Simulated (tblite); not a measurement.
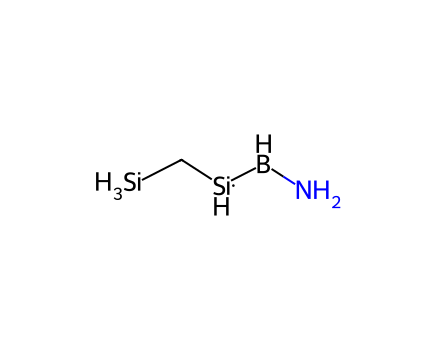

Figure made from data computed with tblite.

2D structure. Charge 0, doublet.

Q: Write the SMILES.

A: NB[SiH]C[SiH3]

Q: Give the formula, hydrogens included.

A: CH9BNSi2.

Q: An optimisation with GFN2-xTB gave a structure of which point group?

A: C1. Other conformers may differ.

Run time: the GFN2-xTB harmonic vibrations run behind this (14 atoms in its input) took 0.31 s on one thread of Arm Neoverse V2, with a peak memory of 0.18 GiB. The host was shared with other jobs.
